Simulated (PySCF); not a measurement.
# Geometry relaxation, with input and output: BH3O

The run: geometry relaxation of BH3O. Method and program: RKS PBE0-D4/def2-TZVP, density fitting (PySCF 2.14.0).

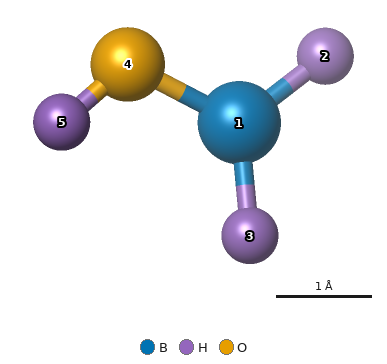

*The starting structure (ball-and-stick view, seen at a tilt; atoms are numbered from 1 in the order of the input).*

Input file:
```python
import json, numpy as np
from pyscf import gto, scf, dft, mp, cc
EV, BOHR = 27.211386245988, 0.529177210903
mol = gto.M(atom="""
B -0.823983 -1.484797 0.287180
H 0.179520 -1.880202 -0.227364
H -1.916611 -1.768436 -0.119524
O -0.678998 -0.711206 1.386248
H -1.514268 -0.414273 1.756118
""", basis="def2-tzvp", charge=0, spin=0, max_memory=7225, verbose=0)
def mean_field(mol, dm=None):
    mf = dft.RKS(mol, xc="pbe0").density_fit()
    mf.conv_tol = 1e-9; mf.grids.level = 4
    mf.kernel(dm0=dm)
    if not mf.converged: mf = mf.newton().run(mf.mo_coeff, mf.mo_occ)
    assert mf.converged
    return mf
def d4(mol):
    from pyscf.dispersion.dftd4 import DFTD4Dispersion
    real = gto.M(atom=[(mol.atom_pure_symbol(i), mol.atom_coord(i)) for i in range(5)], unit='B', charge=mol.charge, spin=None, basis='def2-svp', verbose=0)
    r = DFTD4Dispersion(real, xc="pbe0", atm=True).get_dispersion(grad=True); return r["energy"], r["gradient"]
def energy_and_gradient(mol, dm=None):
    mf = mean_field(mol, dm); e, g = d4(mol)
    return mf, (mf.e_tot + e) * EV, (mf.nuc_grad_method().kernel()[:5] + g) * EV / BOHR
out = {}
# rational-function steps on a BFGS-updated Hessian; the first Hessian (eV/A^2) comes from GFN2-xTB
H = np.load("h0.npy"); x = mol.atom_coords(unit="A").ravel(); dm = old = None; trust = 0.2; steps = []
for it in range(90):
    mol.set_geom_(x.reshape(-1, 3), unit="A"); mf, e, g = energy_and_gradient(mol, dm); g = g.ravel(); dm = mf.make_rdm1()
    print(f"relax step {it + 1}: E = {e:.6f} eV, largest force component {abs(g).max():.4f} eV/A", flush=True); steps.append([e, x.reshape(-1, 3).tolist(), (-g).reshape(-1, 3).tolist()])
    if abs(g).max() < 0.008: out['converged'] = True; break
    if old is not None:
        s, z = x - old[0], g - old[1]
        if s @ z > 1e-8: H = H + np.outer(z, z) / (s @ z) - np.outer(H @ s, H @ s) / (s @ H @ s)
        trust = max(0.03, trust / 2) if e > old[2] + 1e-4 else min(0.35, trust * 1.3)
    w, V = np.linalg.eigh(H); w = np.maximum(abs(w), 0.08); f = V.T @ g; M = np.diag(np.append(w, 0.0)); M[-1, :-1] = M[:-1, -1] = f
    dx = V @ (-f / (w - np.linalg.eigvalsh(M)[0])); big = np.linalg.norm(dx.reshape(-1, 3), axis=1).max(); dx *= min(1, trust / big)
    old = (x, g, e); x = x + dx
out.update(energy=e, forces=steps[-1][2], positions=steps[-1][1], steps=steps)
out['s2'] = mf.spin_square()[0]; out['nelec'] = mol.nelec
print(f"Total energy {out['energy']:.6f} eV, <S^2> {out['s2']:.4f}")
json.dump(out, open("out.json", "w"), default=float)
```

Launch command:
```bash
OMP_NUM_THREADS=4 python run.py
```

What the program printed:
```
relax step 1: E = -2770.863178 eV, largest force component 0.2226 eV/A
relax step 2: E = -2770.864151 eV, largest force component 0.0619 eV/A
relax step 3: E = -2770.864215 eV, largest force component 0.0025 eV/A
```

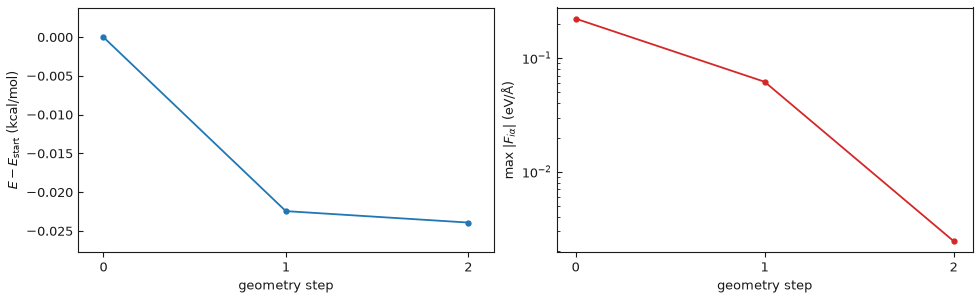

*Progress of the relaxation, step by step (the first geometry is step 0 here and step 1 in the log).*

The largest move after the best rigid fit is that of O4, 0.007 Å. By element the largest moves are O 0.007 Å, B 0.006 Å, H 0.005 Å. Among the contacts that change: B1–O4 1.352 → 1.348 Å. The energy falls by 0.02 kcal/mol in 2 geometry steps. Largest force component: 0.22 eV/Å at the start, 0.0025 eV/Å at the end. (Atoms are counted from 1 in the order of the input.)

```
Total energy -2770.864215 eV, <S^2> 0.0000
```

Trajectory as extended XYZ (Å, eV, eV/Å), 3 frames, from step=1 to step=3:
```
5
Properties=species:S:1:pos:R:3:forces:R:3 step=1 energy=-2770.86318
B    -0.8240   -1.4848    0.2872    0.0395   0.0276   0.2226
H     0.1795   -1.8802   -0.2274    0.0140   0.0109  -0.0245
H    -1.9166   -1.7684   -0.1195   -0.0340   0.0269  -0.0409
O    -0.6790   -0.7112    1.3862   -0.0146  -0.0469  -0.1736
H    -1.5143   -0.4143    1.7561   -0.0047  -0.0186   0.0167
5
Properties=species:S:1:pos:R:3:forces:R:3 step=2 energy=-2770.86415
B    -0.8232   -1.4891    0.2942   -0.0116  -0.0138  -0.0619
H     0.1803   -1.8798   -0.2269   -0.0047  -0.0064   0.0083
H    -1.9172   -1.7650   -0.1218    0.0122  -0.0020   0.0112
O    -0.6786   -0.7078    1.3814   -0.0021   0.0276   0.0453
H    -1.5128   -0.4177    1.7597    0.0065  -0.0054  -0.0024
5
Properties=species:S:1:pos:R:3:forces:R:3 step=3 energy=-2770.86422
B    -0.8226   -1.4884    0.2937    0.0006   0.0025   0.0011
H     0.1805   -1.8814   -0.2257    0.0002  -0.0006   0.0004
H    -1.9165   -1.7661   -0.1192   -0.0005  -0.0003   0.0001
O    -0.6776   -0.7059    1.3815    0.0001  -0.0012  -0.0017
H    -1.5121   -0.4172    1.7598   -0.0001  -0.0003   0.0005
```

Summary:

```tsv
quantity	value
outcome	converged
total energy	−2770.8642 eV
largest force (length of the vector) at the end	0.003 eV/Å
hardware	4 threads of AMD EPYC, 23 GiB of memory available, shared host
wall time	5.4 s (CPU time 17 s)
peak memory	0.77 GiB
```
